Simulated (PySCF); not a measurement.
C2H6F2Si, SMILES `C[Si](C)(F)F`.

PySCF calculation, PBE0/def2-TZVP, gas phase; geometry: GFN2-xTB. No frequency check shows the geometry to be a minimum.

The calculation's input:

```python
import numpy as np
from pyscf import gto, scf, dft
from pyscf.scf import atom_ks, atom_hf
from scipy.linalg import block_diag

def solve(mol, dm0=None, hcore=None):
    mf = (dft.UKS if mol.spin else dft.RKS)(mol, xc='pbe0')
    mf.grids.level = 3
    mf = mf.density_fit(auxbasis='def2-universal-jkfit')
    mf.conv_tol, mf.max_cycle = 1e-8, 80
    if hcore is not None:
        mf.get_hcore = lambda *args: hcore
    mf.kernel(dm0)
    if not mf.converged:
        mf = mf.newton().run(mf.mo_coeff, mf.mo_occ, max_cycle=30)
    assert mf.converged, 'SCF not converged'
    return mf

mol = gto.M(atom='''
C     -1.60927     0.97465    -0.00231
Si     0.00001    -0.00656    -0.00072
C      1.60952     0.97458     0.00225
F      0.00226    -1.03672    -1.23474
F     -0.00209    -1.03592     1.23597
H     -1.69221     1.61086     0.87368
H     -2.46484     0.30415     0.00170
H     -1.69168     1.60836    -0.87895
H      2.46506     0.30405    -0.00133
H      1.68806     1.61272     0.87847
H      1.69249     1.61022    -0.87416
''', basis='def2-tzvp', charge=0, spin=0, verbose=4)
mf = solve(mol)
mf.analyze()
# spherically averaged free atoms, for the promolecule
atm = atom_ks.get_atm_nrks(mol, xc='pbe0')
pro = block_diag(*[(atm[a[0]][2] * atm[a[0]][3]) @ atm[a[0]][2].T for a in mol._atom])
np.savez('result.npz', e=mf.e_tot, c=mf.mo_coeff, occ=mf.mo_occ, eps=mf.mo_energy, pro=pro, dip=mf.dip_moment(verbose=0), s2=mf.spin_square()[0])
```

Launched as:

```sh
OMP_NUM_THREADS=1 python input.py
```

The run took 29 s on 1 thread of Arm Neoverse V1 (shared host), peak memory 0.74 GiB.

Partitions, critical points and surface values were worked out afterwards from this run's density.

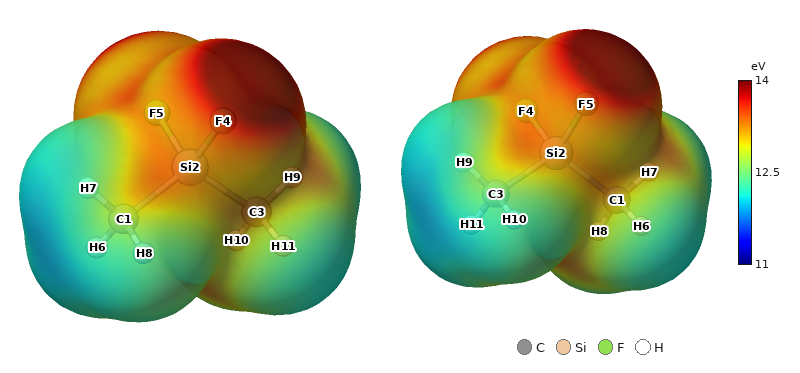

Average local ionisation energy on the surface of electron density 0.001 a.u. (back view left, front view right).

Question: Where are the most loosely bound electrons on this surface?

Answer: The lowest value is 11.9 eV, near H9 (1.74 Å), H11 (1.93 Å) and H10 (1.96 Å), over C3 (2.0 Å), and at like points elsewhere. For comparison, the highest occupied orbital lies at −9.0 eV.
